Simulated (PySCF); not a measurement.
**C₄H₆F₂: geometry relaxation**

- system: C₄H₆F₂
- method: PBE0-D3(BJ)/def2-SVP geometry optimisation from a GFN2-xTB Hessian, gas phase (PySCF 2.14.0)

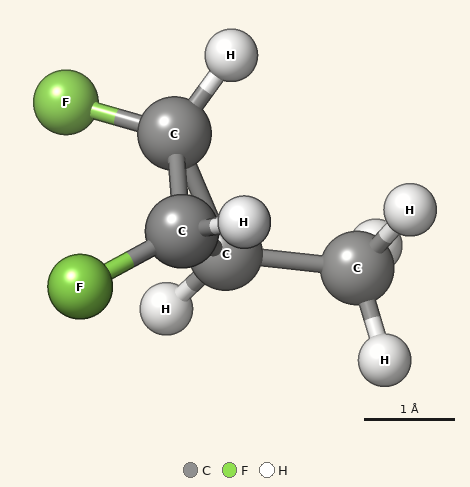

Fig. 1: The input geometry (ball-and-stick view, seen at a tilt).

### The input
```
{"job": {"kind": "geom", "xc": "PBE0", "basis": "def2-SVP", "d3": "d3bj", "grid": 1, "maxiter": 40}, "charge": 0, "multiplicity": 1}
C     -1.500090    -0.251075     0.102210
C     -0.036000    -0.234846     0.455953
C      1.015034    -0.410974    -0.601868
F      2.107119    -1.163036    -0.309893
C      0.838580     0.922312     0.067382
F      1.774047     1.352279     0.952591
H     -1.665082     0.213080    -0.867094
H     -1.866525    -1.274558     0.063680
H     -2.073613     0.292961     0.849425
H      0.213463    -0.681748     1.411128
H      0.748222    -0.521168    -1.646502
H      0.446045     1.756087    -0.503039
```

The first line tells a small driver script what to run in PySCF; the rest is the geometry in Å.

Run on 1 CPU thread, shared host.

Command:
```bash
OMP_NUM_THREADS=1 python <driver script> task.json out
```

### The program's output
```
step      E/eV     max force
  0     -9660.99867   0.8719
  1     -9661.04326   0.2353
  2     -9661.04412   0.0092
```

### Trajectory as extended XYZ (Å, eV, eV/Å), 3 frames, from step=0 to step=2
```
12
Properties=species:S:1:pos:R:3:forces:R:3 step=0 energy=-9660.99867
C    -1.5001   -0.2511    0.1022    0.5770  -0.0330   0.2160
C    -0.0360   -0.2348    0.4560   -0.3160   0.3290  -0.7430
C     1.0150   -0.4110   -0.6019    0.4390  -0.0430   0.6240
F     2.1071   -1.1630   -0.3099   -0.1090   0.2580   0.1280
C     0.8386    0.9223    0.0674    0.4770  -0.3780   0.4640
F     1.7740    1.3523    0.9526   -0.0650  -0.2760  -0.1370
H    -1.6651    0.2131   -0.8671   -0.1630   0.1750  -0.3910
H    -1.8665   -1.2746    0.0637   -0.2230  -0.3940  -0.0670
H    -2.0736    0.2930    0.8494   -0.3070   0.2320   0.2490
H     0.2135   -0.6817    1.4111    0.3290  -0.1290   0.3470
H     0.7482   -0.5212   -1.6465   -0.3060   0.0250  -0.3970
H     0.4460    1.7561   -0.5030   -0.3320   0.2340  -0.2930
12
Properties=species:S:1:pos:R:3:forces:R:3 step=1 energy=-9661.04326
C    -1.5045   -0.2521    0.1039   -0.1000   0.0070  -0.0510
C    -0.0416   -0.2289    0.4378    0.1500  -0.0630   0.1700
C     1.0272   -0.4071   -0.5996   -0.0680   0.0820  -0.0290
F     2.1231   -1.1228   -0.2674   -0.0050  -0.0210  -0.0120
C     0.8493    0.9191    0.0668   -0.0620  -0.0430  -0.0860
F     1.7955    1.2984    0.9517   -0.0070   0.0270   0.0120
H    -1.6988    0.2133   -0.8764    0.0050  -0.0200   0.0400
H    -1.8889   -1.2837    0.0622    0.0130   0.0230  -0.0010
H    -2.0925    0.3006    0.8541    0.0160  -0.0150  -0.0190
H     0.2531   -0.6726    1.4003   -0.0330   0.0470  -0.1000
H     0.7424   -0.5252   -1.6536    0.0470  -0.0030   0.0420
H     0.4370    1.7605   -0.5058    0.0440  -0.0210   0.0340
12
Properties=species:S:1:pos:R:3:forces:R:3 step=2 energy=-9661.04412
C    -1.5056   -0.2523    0.1043   -0.0030  -0.0030   0.0000
C    -0.0402   -0.2292    0.4399   -0.0080   0.0000  -0.0030
C     1.0262   -0.4064   -0.5995   -0.0020  -0.0060  -0.0020
F     2.1200   -1.1269   -0.2683    0.0060   0.0040  -0.0010
C     0.8485    0.9184    0.0652   -0.0040   0.0080   0.0020
F     1.7926    1.3025    0.9514    0.0020   0.0040   0.0000
H    -1.6991    0.2160   -0.8733    0.0010  -0.0040   0.0040
H    -1.8881   -1.2837    0.0590    0.0020   0.0020   0.0000
H    -2.0931    0.2971    0.8561    0.0010  -0.0050  -0.0040
H     0.2534   -0.6710    1.3997    0.0030   0.0030  -0.0050
H     0.7463   -0.5253   -1.6533    0.0020   0.0030   0.0060
H     0.4404    1.7602   -0.5073   -0.0010  -0.0050   0.0020
```

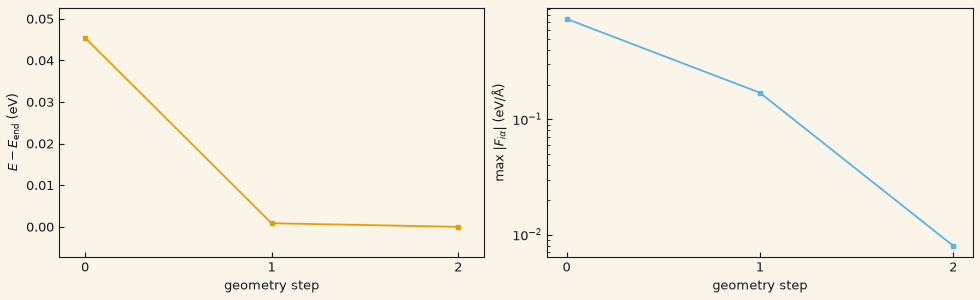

Fig. 2: Progress of the relaxation, step by step (steps are counted from 0).

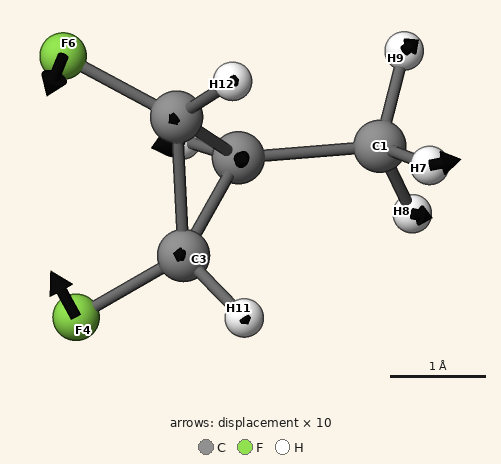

Fig. 3: The starting structure with the displacements as black arrows, magnified 10 times (ball-and-stick view, seen at a tilt). The two geometries are laid on each other by the best rigid fit. After 2 geometry steps the energy has fallen by 0.045 eV. Largest force component: 0.74 eV/Å at the start, 0.008 eV/Å at the end. F4 moves most after the best rigid fit: 0.057 Å. Largest moves by element: F 0.057 Å, H 0.043 Å, C 0.018 Å. Distances before and after: C1–H7 1.087 → 1.101 Å, C2–H10 1.084 → 1.097 Å, C3–C5 1.502 → 1.493 Å, C3–F4 1.358 → 1.351 Å. Among the angles that change: C3–C2–H10 114.3° → 111.6°, F4–C3–H11 110.4° → 112.6°. (Atoms are counted from 1 in the order of the input.)

### Key numbers

| quantity | value |
| --- | --- |
| outcome | converged |
| total energy | −355.036826 hartree |
| wall time | 15 s |
| peak memory | 0.53 GiB |

Hardware: one thread of Intel Xeon at 2.7 GHz. The machine was shared with other jobs.
